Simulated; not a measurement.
# C6H5S: harmonic frequencies at the relaxed geometry

At which frequencies does C6H5S vibrate? Wanted for C6H5S: harmonic frequencies at the relaxed geometry.

Computed with the Python package of the program. Level of theory: PBE0/6-31G*.

**1. The structure**

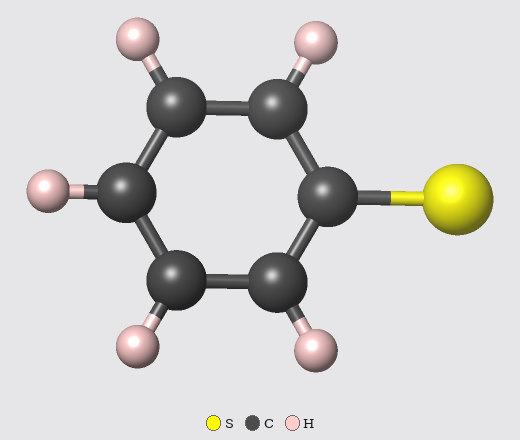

The structure that the script starts from, seen from a chosen angle (sulfur yellow, carbon dark grey, hydrogen pink).

No structure file is read: the coordinates are typed or built in the script.

**2. Script**

File c6h5s.py:

```python
"""Vibrations of C6H5S."""

import dft
from ase import Atoms
from ase.thermochemistry import IdealGasThermo
import numpy as np

BASIS = "6-31G*"
XC = "PBE0"

GEOMETRY = """
S     3.13710    0.20410   -0.00660
C     1.33840    0.08710   -0.00280
C     0.56000    1.25110    0.00950
C    -0.83590    1.15940    0.01240
C    -1.45510   -0.09470    0.00310
C    -0.67860   -1.25800   -0.00920
C     0.71730   -1.16790   -0.01220
H     1.03380    2.22440    0.01670
H    -1.43710    2.05940    0.02190
H    -2.53510   -0.16500    0.00530
H    -1.15820   -2.22830   -0.01640
H     1.31330   -2.07170   -0.02170
"""


def main() -> None:
    system = dft.Crystal.molecule()
    for line in GEOMETRY.strip().splitlines():
        symbol, *xyz = line.split()
        system = system.atom(symbol, [float(v) for v in xyz])

    job = (
        system.calculation()
        .basis(gaussian=BASIS)
        .functional(XC)
        .spin("collinear", total=1)  # two spin channels
    )
    symbols = [site.symbol for site in system.cartesian_sites]
    start = np.array([site.position_ang for site in system.cartesian_sites], dtype=float)
    def progress(event):
        if event["event"] == "relax_step":
            row = event["data"]
            print(f"step {row['step']:3d}  E = {row['lagrangian_ev']:.6f} eV  largest force component {row['allowed_force_max_ev_ang']:.4f} eV/A")


    r = job.relax(force_tolerance=0.003).session().plan().execute(on_event=progress).report
    end = np.array(r["positions_ang"])

    print("final positions (A) and the move of each atom")
    for symbol, xyz, old in zip(symbols, end, start):
        print(f"{symbol:2s} {xyz[0]:10.5f} {xyz[1]:10.5f} {xyz[2]:10.5f}   {np.linalg.norm(xyz - old):7.4f}")

    # frequencies need a stationary point, so they are taken at the relaxed geometry
    minimum = dft.Crystal.molecule()
    for symbol, place in zip(symbols, end):
        minimum = minimum.atom(symbol, place.tolist())
    vibrating = (
        minimum.calculation()
        .basis(gaussian=BASIS)  # atom-centred Gaussian functions
        .functional(XC)
        .spin("collinear", total=1)
        .phonons(temperatures=(200, 600, 100))
    )
    vib = vibrating.run(threads=1, pin="off").report["vibrations"]
    sums = vib["harmonic_sums"]
    modes = [m["omega_inv_cm"] for m in sums["modes_at_gamma"] if m["rigid_motion"] == "no"]
    print("frequencies (1/cm):", " ".join(f"{w:.0f}" for w in modes))
    print("imaginary modes:", sum(w < 0 for w in modes), " zero-point energy:", round(sums["zero_point_energy_ev"], 4), "eV")
    # rigid rotor and ideal gas, symmetry number taken as one
    gas = IdealGasThermo(vib_energies=[w / 8065.544 for w in modes if w > 0], geometry="linear" if len(modes) == 3 * len(symbols) - 5 else "nonlinear",
                         atoms=Atoms(symbols, positions=end), symmetrynumber=1, spin=0.5)
    print(f"H(298 K) - E = {gas.get_enthalpy(298.15, verbose=False):.4f} eV")
    print(f"S(298 K, 1 bar) = {96485.33 * gas.get_entropy(298.15, 1e5, verbose=False):.1f} J/(mol K) with symmetry number 1")


if __name__ == "__main__":
    main()
```

**3. What the engine is handed**

The package turns the script's settings into the engine's input (first run):

```yaml
crystal:
  periodic: [false, false, false]
  atoms:
    - { symbol: S, position_ang: [3.1371, 0.2041, -0.0066] }
    - { symbol: C, position_ang: [1.3384, 0.0871, -0.0028] }
    - { symbol: C, position_ang: [0.56, 1.2511, 0.0095] }
    - { symbol: C, position_ang: [-0.8359, 1.1594, 0.0124] }
    - { symbol: C, position_ang: [-1.4551, -0.0947, 0.0031] }
    - { symbol: C, position_ang: [-0.6786, -1.258, -0.0092] }
    - { symbol: C, position_ang: [0.7173, -1.1679, -0.0122] }
    - { symbol: H, position_ang: [1.0338, 2.2244, 0.0167] }
    - { symbol: H, position_ang: [-1.4371, 2.0594, 0.0219] }
    - { symbol: H, position_ang: [-2.5351, -0.165, 0.0053] }
    - { symbol: H, position_ang: [-1.1582, -2.2283, -0.0164] }
    - { symbol: H, position_ang: [1.3133, -2.0717, -0.0217] }
basis:
  gaussian:
    orbitals: "6-31G*"
hamiltonian:
  xc: pbe0
magnetization:
  spin_polarized: true
  initial_magnetization: 1.0
relax:
  f_tol: 0.003
```

**4. Launch**

Started as:

```bash
$ python c6h5s.py
```

Standard output:

```text
step   1  E = -17126.110619 eV  largest force component 1.9270 eV/A
step   2  E = -17126.169897 eV  largest force component 1.3877 eV/A
step   3  E = -17126.199905 eV  largest force component 0.2152 eV/A
step   4  E = -17126.200878 eV  largest force component 0.0679 eV/A
step   5  E = -17126.201041 eV  largest force component 0.0049 eV/A
step   6  E = -17126.201048 eV  largest force component 0.0022 eV/A
final positions (A) and the move of each atom
S     3.06823    0.19965   -0.00644    0.0690
C     1.35489    0.08816   -0.00295    0.0165
C     0.55324    1.25538    0.00954    0.0080
C    -0.82841    1.16085    0.01237    0.0076
C    -1.44385   -0.09396    0.00304    0.0113
C    -0.67103   -1.25844   -0.00925    0.0076
C     0.71123   -1.17312   -0.01219    0.0080
H     1.04720    2.22216    0.01671    0.0136
H    -1.43449    2.06249    0.02193    0.0040
H    -2.52820   -0.16453    0.00535    0.0069
H    -1.15518   -2.23102   -0.01646    0.0041
H     1.32628   -2.06773   -0.02163    0.0136
frequencies (1/cm): 163 301 387 433 464 619 687 739 770 852 943 988 1011 1013 1055 1103 1113 1191 1212 1327 1378 1482 1504 1618 1637 3216 3226 3236 3245 3248
imaginary modes: 0  zero-point energy: 2.4897 eV
H(298 K) - E = 2.6662 eV
S(298 K, 1 bar) = 325.5 J/(mol K) with symmetry number 1
```

It took 6.8 min on 1 thread of AMD EPYC 9R14 (Zen 4), shared host; peak memory 0.56 GiB.

**5. Inputs of later runs**

The engine's inputs for the other runs:

Run 2, against run 1:

```diff
@@ -4,12 +4,12 @@
-    - { symbol: S, position_ang: [3.1371, 0.2041, -0.0066] }
-    - { symbol: C, position_ang: [1.3384, 0.0871, -0.0028] }
-    - { symbol: C, position_ang: [0.56, 1.2511, 0.0095] }
-    - { symbol: C, position_ang: [-0.8359, 1.1594, 0.0124] }
-    - { symbol: C, position_ang: [-1.4551, -0.0947, 0.0031] }
-    - { symbol: C, position_ang: [-0.6786, -1.258, -0.0092] }
-    - { symbol: C, position_ang: [0.7173, -1.1679, -0.0122] }
-    - { symbol: H, position_ang: [1.0338, 2.2244, 0.0167] }
-    - { symbol: H, position_ang: [-1.4371, 2.0594, 0.0219] }
-    - { symbol: H, position_ang: [-2.5351, -0.165, 0.0053] }
-    - { symbol: H, position_ang: [-1.1582, -2.2283, -0.0164] }
-    - { symbol: H, position_ang: [1.3133, -2.0717, -0.0217] }
+    - { symbol: S, position_ang: [3.0682273269458817, 0.19965062448061863, -0.00644219009937844] }
+    - { symbol: C, position_ang: [1.3548917919730843, 0.08815957351601408, -0.00294707626762407] }
+    - { symbol: C, position_ang: [0.5532428558570721, 1.255381985921451, 0.009537581675671803] }
+    - { symbol: C, position_ang: [-0.8284111425465083, 1.1608503843300868, 0.012365528114374042] }
+    - { symbol: C, position_ang: [-1.4438533782789156, -0.09396333205916424, 0.003039750119779433] }
+    - { symbol: C, position_ang: [-0.6710261855219407, -1.2584378715643145, -0.009251468163387623] }
+    - { symbol: C, position_ang: [0.7112269350777521, -1.1731155347436864, -0.01219397666838496] }
+    - { symbol: H, position_ang: [1.0472016024405744, 2.222159727979149, 0.016706829252644766] }
+    - { symbol: H, position_ang: [-1.4344928514874937, 2.0624883431480607, 0.021925723308226786] }
+    - { symbol: H, position_ang: [-2.528200636017224, -0.16452606166282951, 0.005353955902343216] }
+    - { symbol: H, position_ang: [-1.1551832106876827, -2.2310207422973627, -0.016460981261506687] }
+    - { symbol: H, position_ang: [1.3262768922454011, -2.067727097048022, -0.02163367591275827] }
@@ -24,2 +24,5 @@
-relax:
-  f_tol: 0.003
+phonons:
+  temperatures:
+    t_min: 200.0
+    t_max: 600.0
+    t_step: 100.0
```

Lines on the test bed's own set-up are left out of the output.

A comment line of the script is reworded here; the code is as run.

**6. The engine's runs**

One row for each of the 2 runs:

| run | kind of run | energy from run 2 (eV) | <S²> | SCF cycles in all | CPU time (s) |
| --- | --- | --- | --- | --- | --- |
| 1 | relaxation | 0.0000 | 0.78 | 98 | 60 |
| 2 | phonons | 0.0000 | 0.78 | 463 | 350 |

**7. How the relaxation of run 1 went**

Step by step:

```csv
step,E - E(step 1) (eV),largest force component (eV/Å)
1,0.0000,1.9270
2,-0.0593,1.3877
3,-0.0893,0.2152
4,-0.0903,0.0679
5,-0.0904,0.0049
6,-0.0904,0.0022
```

Step 1 is the start.

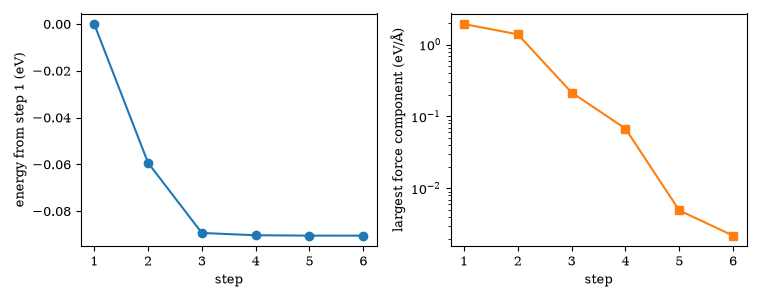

Energy and largest force along the relaxation.

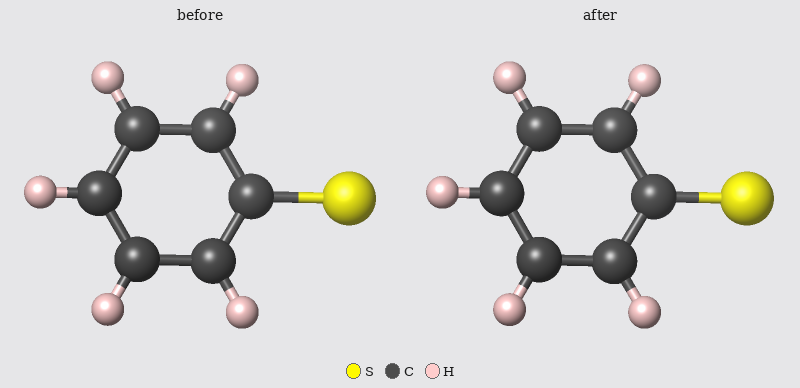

Before and after, at one scale.

Before: Bond lengths: S1–C2 1.803 Å, C2–C3 1.400 Å, C3–C4 1.399 Å, C4–C5 1.399 Å, C5–C6 1.399 Å, C2–C7 1.400 Å, C6–C7 1.399 Å, C3–H8 1.083 Å, C4–H9 1.082 Å, C5–H10 1.082 Å, C6–H11 1.082 Å, C7–H12 1.083 Å. Angles (14 of 18 angles, heavy atoms first): S1–C2–C3 120.0°, S1–C2–C7 120.1°, C3–C2–C7 119.9°, C2–C3–C4 120.0°, C3–C4–C5 120.0°, C4–C5–C6 120.0°, C5–C6–C7 120.0°, C2–C7–C6 120.0°, C2–C3–H8 120.3°, C4–C3–H8 119.7°, C3–C4–H9 120.0°, C5–C4–H9 120.0°, C4–C5–H10 120.0°, C6–C5–H10 120.0°.

After: Bond lengths: S1–C2 1.717 Å, C2–C3 1.416 Å, C3–C4 1.385 Å, C4–C5 1.398 Å, C5–C6 1.398 Å, C2–C7 1.416 Å, C6–C7 1.385 Å, C3–H8 1.086 Å, C4–H9 1.086 Å, C5–H10 1.087 Å, C6–H11 1.086 Å, C7–H12 1.086 Å. Angles (14 of 18 angles, heavy atoms first): S1–C2–C3 120.8°, S1–C2–C7 120.8°, C3–C2–C7 118.5°, C2–C3–C4 120.6°, C3–C4–C5 120.0°, C4–C5–C6 120.3°, C5–C6–C7 120.0°, C2–C7–C6 120.6°, C2–C3–H8 118.5°, C4–C3–H8 121.0°, C3–C4–H9 120.0°, C5–C4–H9 120.0°, C4–C5–H10 119.8°, C6–C5–H10 119.8°.

**8. Harmonic frequencies**

Frequencies (cm⁻¹; negative: imaginary): 163, 301, 387, 433, 464, 619, 687, 739, 770, 852, 943, 988, 1011, 1013, 1055, 1103, 1113, 1191, 1212, 1327, 1378, 1482, 1504, 1618, 1637, 3216, 3226, 3236, 3245, 3248.

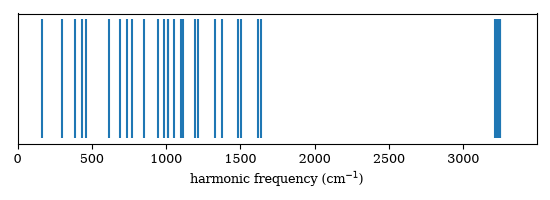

The harmonic frequencies as lines of equal height (no intensities).

**9. What came out**

| quantity | value |
| --- | --- |
| runs compared | 2 |
| moves of the relaxation of run 1 | 5 |
| energy gained in run 1 | 0.090 eV |
| last largest force component of run 1 | 0.0022 eV/Å |
| highest frequency | 3248 cm⁻¹ |
| imaginary modes | 0 |
| zero-point energy | 2.490 eV |

In words: The dearest, run 2 (phonons), took some 5.8 times as long as run 1 (relaxation). Run 1: The relaxation took 5 moves; the largest shift is 0.069 Å, of atom 1 (S). All frequencies are real, so the geometry is a minimum. The values are harmonic; measured fundamentals also hold anharmonic shifts, mostly downward for stretches. Reading the output:
- The frequencies are harmonic and unscaled, in a modest basis. The result belongs to the one conformer reached from this start, and soft torsions count as harmonic oscillators.
- The species is open-shell (spin multiplicity 2).
- The entropy takes a symmetry number of 1; a symmetric molecule's is lower by R ln(sigma).
